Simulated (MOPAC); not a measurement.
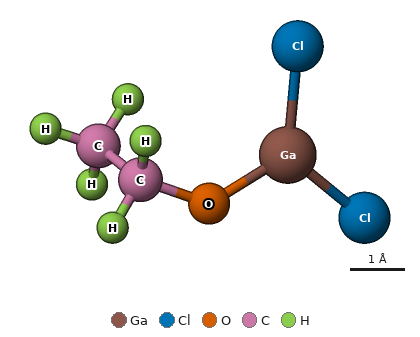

Figure 1. The structure (ball-and-stick view, seen on its broad side). Sticks mark near contacts. Bond lengths as drawn: Cl–Ga 2.07 to 2.10 Å, C–C 1.52 Å, C–H 1.09 to 1.10 Å, C–O 1.42 Å and Ga–O 1.77 Å.

# Run report: C$_{2}$H$_{5}$Cl$_{2}$GaO, energy and gradient calculation

C$_{2}$H$_{5}$Cl$_{2}$GaO (GaCl2(OEt)), computed with PM6-D3H4, closed shell, dispersion D3H4 (MOPAC 23.2.5).

The geometry comes from this level: GFN2-xTB.

## Input file (job.mop)
```
PM6-D3H4 PL GRADIENTS SHIFT=20 1SCF DISP ITRY=200 AUX(PRECISION=6) THREADS=1
GaCl2(OEt)

Ga     1.170500 1     1.583540 1    -0.752230 1
Cl     3.113790 1     1.773440 1    -1.445350 1
Cl    -0.463810 1     2.804170 1    -1.240760 1
O      0.983780 1     0.273250 1     0.422780 1
C     -0.178310 1    -0.338860 1     0.953750 1
C     -0.852510 1    -1.237170 1    -0.073060 1
H      0.159970 1    -0.927950 1     1.814470 1
H     -0.890120 1     0.417990 1     1.308520 1
H     -1.731910 1    -1.709720 1     0.356900 1
H     -1.152530 1    -0.634540 1    -0.934610 1
H     -0.158860 1    -2.004160 1    -0.410410 1
```

Run on 1 thread of Arm Neoverse N1, 98 GiB of memory available, shared host.

Run as:
```bash
mopac job.mop
```

## Log
```
MOPAC v23.2.5
PM6-D3H4 CALCULATION RESULTS

 *  PM6-D3H4   - CORRECT DISPERSION AND HYDROGEN BOND TERMS USING THE D3H4 METHOD
 *  1SCF       - DO 1 SCF AND THEN STOP
 *  THREADS=1  - MULTI-THREADING NOT USED
 *  SHIFT      - A DAMPING FACTOR OF   20.00 DEFINED
 *  ITRY=      - DO A MAXIMUM OF   200 ITERATIONS FOR SCF
 *  AUX        - OUTPUT AUXILIARY INFORMATION
 *  GRADIENTS  - ALL GRADIENTS TO BE PRINTED
 *  DISP       - PRINT DISPERSION AND HYDROGEN BOND ENERGIES
 *  PL         - MONITOR CONVERGENCE IN DENSITY MATRIX
PM6-D3H4 PL GRADIENTS SHIFT=20 1SCF DISP ITRY=200 AUX(PRECISION=6) THREADS=1
 GaCl2(OEt)

   ATOM   CHEMICAL          X               Y               Z
  NUMBER   SYMBOL      (ANGSTROMS)     (ANGSTROMS)     (ANGSTROMS)

     1      Ga          1.17050000  *   1.58354000  *  -0.75223000  *
     2      Cl          3.11379000  *   1.77344000  *  -1.44535000  *
     3      Cl         -0.46381000  *   2.80417000  *  -1.24076000  *
     4       O          0.98378000  *   0.27325000  *   0.42278000  *
     5       C         -0.17831000  *  -0.33886000  *   0.95375000  *
     6       C         -0.85251000  *  -1.23717000  *  -0.07306000  *
     7       H          0.15997000  *  -0.92795000  *   1.81447000  *
     8       H         -0.89012000  *   0.41799000  *   1.30852000  *
     9       H         -1.73191000  *  -1.70972000  *   0.35690000  *
    10       H         -1.15253000  *  -0.63454000  *  -0.93461000  *
    11       H         -0.15886000  *  -2.00416000  *  -0.41041000  *

          CARTESIAN COORDINATES

    NO.       ATOM           X           Y           Z

     1        Ga          1.1705      1.5835     -0.7522
     2        Cl          3.1138      1.7734     -1.4453
     3        Cl         -0.4638      2.8042     -1.2408
     4         O          0.9838      0.2732      0.4228
     5         C         -0.1783     -0.3389      0.9538
     6         C         -0.8525     -1.2372     -0.0731
     7         H          0.1600     -0.9280      1.8145
     8         H         -0.8901      0.4180      1.3085
     9         H         -1.7319     -1.7097      0.3569
    10         H         -1.1525     -0.6345     -0.9346
    11         H         -0.1589     -2.0042     -0.4104

           Empirical Formula: C2 H5 O Ga Cl2  =    11 atoms

      MOLECULAR POINT GROUP   :   C1

      RHF CALCULATION, NO. OF DOUBLY OCCUPIED LEVELS = 18

 ITERATION   1 PLS= 0.100E+01 0.000E+00 ENERGY     4009.282652 DELTAE 3909.2826521
 ITERATION   2 PLS= 0.112E+01 0.000E+00 ENERGY      -70.097290 DELTAE-4079.3799421
 ITERATION   3 PLS= 0.558E-01 0.000E+00 ENERGY      -96.886129 DELTAE  -26.7888391
 ITERATION   4 PLS= 0.436E-01 0.000E+00 ENERGY     -162.767494 DELTAE  -65.8813645
 ITERATION   5 PLS= 0.681E-01 0.000E+00 ENERGY     -111.685504 DELTAE   51.0819898
 ITERATION   6 PLS= 0.219E-01 0.000E+00 ENERGY     -117.084558 DELTAE   -5.3990539
 ITERATION   7 PLS= 0.613E-02 0.000E+00 ENERGY     -117.191493 DELTAE   -0.1069350
 ITERATION   8 PLS= 0.188E-02 0.000E+00 ENERGY     -117.168145 DELTAE    0.0233473
 ITERATION   9 PLS= 0.628E-03 0.000E+00 ENERGY     -117.168842 DELTAE   -0.0006964
 ITERATION  10 PLS= 0.393E-03 0.000E+00 ENERGY     -117.169703 DELTAE   -0.0008612
 ITERATION  11 PLS= 0.636E-04 0.000E+00 ENERGY     -117.169235 DELTAE    0.0004686

 -------------------------------------------------------------------------------
 PM6-D3H4 PL GRADIENTS SHIFT=20 1SCF DISP ITRY=200 AUX(PRECISION=6) THREADS=1
 GaCl2(OEt)

     1SCF WAS SPECIFIED, SO BFGS WAS NOT USED
     SCF FIELD WAS ACHIEVED

                              PM6-D3H4 CALCULATION

          FINAL HEAT OF FORMATION =       -117.16924 KCAL/MOL =    -490.23609 KJ/MOL

          TOTAL ENERGY            =     -27123.43844 KCAL/MOL = ELECTRONIC ENERGY + CORE-CORE REPULSION
          ENERGY OF ATOMS         =      26999.78036 KCAL/MOL
                              SUM =       -123.65807 KCAL/MOL
          DISPERSION ENERGY       =         -1.22395 KCAL/MOL
          H - H CORRECTION ENERGY =          7.71279 KCAL/MOL
                              SUM =       -117.16924 KCAL/MOL = FINAL HEAT OF FORMATION

          TOTAL ENERGY            =      -1176.18361 EV
          ELECTRONIC ENERGY       =      -3796.69345 EV
          CORE-CORE REPULSION     =       2620.50983 EV
          COSMO AREA              =        158.54 SQUARE ANGSTROMS
          COSMO VOLUME            =        151.37 CUBIC ANGSTROMS

          GRADIENT NORM           =         51.75344          =       15.60425 PER ATOM
          IONIZATION POTENTIAL    =         11.087930 EV
          HOMO LUMO ENERGIES (EV) =        -11.088 -1.821
          NO. OF FILLED LEVELS    =         18
          MOLECULAR WEIGHT        =        185.7019         POINT GROUP:  C1

          MOLECULAR DIMENSIONS (Angstroms)

            Atom       Atom       Distance
            H     9   Cl     2     6.23388
           Cl     3    H     7     4.18132
            H     8    H    11     2.92593

          SCF CALCULATIONS        =          1

          WALL-CLOCK TIME         =      0.023 SECONDS
          COMPUTATION TIME        =      0.025 SECONDS

          LARGEST ATOMIC GRADIENTS

          Atom     Label                     Cartesian Gradients           Cartesian Coordinates       |Gradient|
                                           X          Y          Z        X          Y          Z

             4       O                 -15.835     10.479     -8.410    0.98378    0.27325    0.42278     20.767
             5       C                  15.883     -8.077      7.929   -0.17831   -0.33886    0.95375     19.503
             7       H                 -16.551      5.874     -7.862    0.15997   -0.92795    1.81447     19.242
            11       H                 -12.048     13.496      5.725   -0.15886   -2.00416   -0.41041     18.976
             9       H                  14.128      7.635     -7.463   -1.73191   -1.70972    0.35690     17.708
            10       H                   7.019     -5.907     13.444   -1.15253   -0.63454   -0.93461     16.276
             8       H                   7.026    -12.977     -3.188   -0.89012    0.41799    1.30852     15.097
             6       C                  -6.090     -9.511     -0.175   -0.85251   -1.23717   -0.07306     11.295
             1      Ga                  11.087     -0.157     -2.011    1.17050    1.58354   -0.75223     11.269
             2      Cl                  -7.852      0.094      1.450    3.11379    1.77344   -1.44535      7.985

       FINAL  POINT  AND  DERIVATIVES

   PARAMETER     ATOM    TYPE            VALUE        GRADIENT
      1          1 Ga    CARTESIAN X     1.170500     11.086921  KCAL/ANGSTROM
      2          1 Ga    CARTESIAN Y     1.583540     -0.156757  KCAL/ANGSTROM
      3          1 Ga    CARTESIAN Z    -0.752230     -2.010607  KCAL/ANGSTROM
      4          2 Cl    CARTESIAN X     3.113790     -7.852006  KCAL/ANGSTROM
      5          2 Cl    CARTESIAN Y     1.773440      0.093552  KCAL/ANGSTROM
      6          2 Cl    CARTESIAN Z    -1.445350      1.449955  KCAL/ANGSTROM
      7          3 Cl    CARTESIAN X    -0.463810      3.233444  KCAL/ANGSTROM
      8          3 Cl    CARTESIAN Y     2.804170     -0.949857  KCAL/ANGSTROM
      9          3 Cl    CARTESIAN Z    -1.240760      0.561490  KCAL/ANGSTROM
     10          4  O    CARTESIAN X     0.983780    -15.834547  KCAL/ANGSTROM
     11          4  O    CARTESIAN Y     0.273250     10.479497  KCAL/ANGSTROM
     12          4  O    CARTESIAN Z     0.422780     -8.410415  KCAL/ANGSTROM
     13          5  C    CARTESIAN X    -0.178310     15.882978  KCAL/ANGSTROM
     14          5  C    CARTESIAN Y    -0.338860     -8.077123  KCAL/ANGSTROM
     15          5  C    CARTESIAN Z     0.953750      7.928821  KCAL/ANGSTROM
     16          6  C    CARTESIAN X    -0.852510     -6.090424  KCAL/ANGSTROM
     17          6  C    CARTESIAN Y    -1.237170     -9.510781  KCAL/ANGSTROM
     18          6  C    CARTESIAN Z    -0.073060     -0.174900  KCAL/ANGSTROM
     19          7  H    CARTESIAN X     0.159970    -16.550893  KCAL/ANGSTROM
     20          7  H    CARTESIAN Y    -0.927950      5.874354  KCAL/ANGSTROM
     21          7  H    CARTESIAN Z     1.814470     -7.862152  KCAL/ANGSTROM
     22          8  H    CARTESIAN X    -0.890120      7.025727  KCAL/ANGSTROM
     23          8  H    CARTESIAN Y     0.417990    -12.977229  KCAL/ANGSTROM
     24          8  H    CARTESIAN Z     1.308520     -3.188065  KCAL/ANGSTROM
     25          9  H    CARTESIAN X    -1.731910     14.128112  KCAL/ANGSTROM
     26          9  H    CARTESIAN Y    -1.709720      7.634787  KCAL/ANGSTROM
     27          9  H    CARTESIAN Z     0.356900     -7.462652  KCAL/ANGSTROM
     28         10  H    CARTESIAN X    -1.152530      7.019177  KCAL/ANGSTROM
     29         10  H    CARTESIAN Y    -0.634540     -5.906687  KCAL/ANGSTROM
     30         10  H    CARTESIAN Z    -0.934610     13.443795  KCAL/ANGSTROM
     31         11  H    CARTESIAN X    -0.158860    -12.048489  KCAL/ANGSTROM
     32         11  H    CARTESIAN Y    -2.004160     13.496243  KCAL/ANGSTROM
     33         11  H    CARTESIAN Z    -0.410410      5.724731  KCAL/ANGSTROM

   ATOM   CHEMICAL          X               Y               Z
  NUMBER   SYMBOL      (ANGSTROMS)     (ANGSTROMS)     (ANGSTROMS)

     1      Ga          1.17050000  *   1.58354000  *  -0.75223000  *
     2      Cl          3.11379000  *   1.77344000  *  -1.44535000  *
     3      Cl         -0.46381000  *   2.80417000  *  -1.24076000  *
     4       O          0.98378000  *   0.27325000  *   0.42278000  *
     5       C         -0.17831000  *  -0.33886000  *   0.95375000  *
     6       C         -0.85251000  *  -1.23717000  *  -0.07306000  *
     7       H          0.15997000  *  -0.92795000  *   1.81447000  *
     8       H         -0.89012000  *   0.41799000  *   1.30852000  *
     9       H         -1.73191000  *  -1.70972000  *   0.35690000  *
    10       H         -1.15253000  *  -0.63454000  *  -0.93461000  *
    11       H         -0.15886000  *  -2.00416000  *  -0.41041000  *

                             CARTESIAN COORDINATES

   1   Ga        1.170500000     1.583540000    -0.752230000
   2   Cl        3.113790000     1.773440000    -1.445350000
   3   Cl       -0.463810000     2.804170000    -1.240760000
   4    O        0.983780000     0.273250000     0.422780000
   5    C       -0.178310000    -0.338860000     0.953750000
   6    C       -0.852510000    -1.237170000    -0.073060000
   7    H        0.159970000    -0.927950000     1.814470000
   8    H       -0.890120000     0.417990000     1.308520000
   9    H       -1.731910000    -1.709720000     0.356900000
  10    H       -1.152530000    -0.634540000    -0.934610000
  11    H       -0.158860000    -2.004160000    -0.410410000

           Empirical Formula: C2 H5 O Ga Cl2  =    11 atoms

      MOLECULAR POINT GROUP   :   C1

                  EIGENVALUES
 -29.74928 -26.86224 -26.46465 -26.18911 -22.55079 -19.21546 -16.68246 -16.62557
 -15.21409 -14.42192 -13.75254 -13.23037 -12.68795 -12.06037 -11.65120 -11.63239
 -11.21615 -11.08793  -1.82116  -0.42504   0.96234   1.47590   3.65475   3.77344
   5.04323   5.36977   5.53983   5.63884   6.46598  86.92940  87.06695  87.11676
  87.74586  87.74867  88.14852  88.24894  88.34329  88.74224  88.74732

              NET ATOMIC CHARGES AND DIPOLE CONTRIBUTIONS

  ATOM NO.   TYPE          CHARGE      No. of ELECS.   s-Pop       p-Pop       d-Pop
    1         Ga           0.379555        2.6204     1.14216     1.47829
    2         Cl          -0.059839        7.0598     1.99286     5.06452     0.00246
    3         Cl          -0.130444        7.1304     1.99341     5.13466     0.00238
    4          O          -0.497240        6.4972     1.78117     4.71607
    5          C           0.090827        3.9092     1.08475     2.82442
    6          C          -0.533567        4.5336     1.09185     3.44172
    7          H           0.136713        0.8633     0.86329
    8          H           0.109759        0.8902     0.89024
    9          H           0.164800        0.8352     0.83520
   10          H           0.166760        0.8332     0.83324
   11          H           0.172677        0.8273     0.82732
 DIPOLE           X         Y         Z       TOTAL
 POINT-CHG.    -1.503    -0.922     0.490     1.830
 HYBRID         0.056    -0.063    -0.049     0.097
 SUM           -1.447    -0.985     0.441     1.806

          ATOMIC ORBITAL ELECTRON POPULATIONS

     Atom    s        px        py        pz      x^2-y^2     xz        z^2       yz        xy
    1 Ga   1.14216   0.60764   0.46389   0.40675
    2 Cl   1.99286   1.28620   1.93587   1.84246   0.00104   0.00070   0.00029   0.00008   0.00035
    3 Cl   1.99341   1.52712   1.70754   1.89999   0.00042   0.00029   0.00035   0.00026   0.00105
    4  O   1.78117   1.48998   1.59357   1.63252
    5  C   1.08475   0.86400   0.99002   0.97040
    6  C   1.09185   1.15732   1.14962   1.13478
    7  H   0.86329
    8  H   0.89024
    9  H   0.83520
   10  H   0.83324
   11  H   0.82732

 *                    *
 * JOB ENDED NORMALLY *
 *                    *

 TOTAL JOB TIME:             0.04 SECONDS

 == MOPAC DONE ==
```

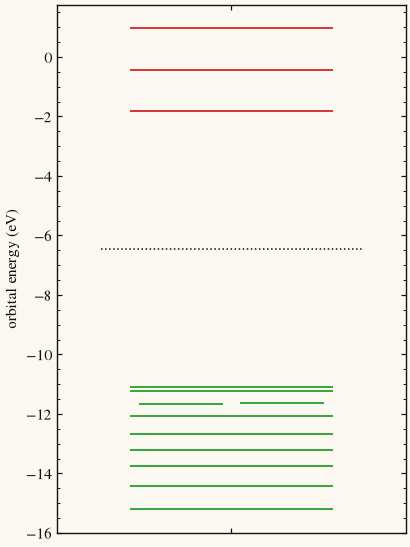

Figure 2. Orbital energies near the frontier; the dotted line parts filled from empty levels, and levels within 0.02 eV of each other stand side by side. Highest filled −11.09 eV, lowest empty −1.82 eV, 9.27 eV apart.

## Summary

```json
{"quantity": "outcome", "value": "converged"}
{"quantity": "total energy", "value": "−43.223950 hartree"}
{"quantity": "dispersion energy", "value": "−0.001950 hartree"}
{"quantity": "heat of formation", "value": "−117.17 kcal/mol"}
{"quantity": "basis functions", "value": "39"}
{"quantity": "largest force", "value": "0.901 eV/Å"}
{"quantity": "HOMO", "value": "−11.09 eV"}
{"quantity": "LUMO", "value": "−1.82 eV"}
{"quantity": "dipole moment", "value": "1.81 D"}
{"quantity": "peak memory", "value": "0.073 GiB"}
```

## Remarks

MOPAC's energies along a path are heats of formation.
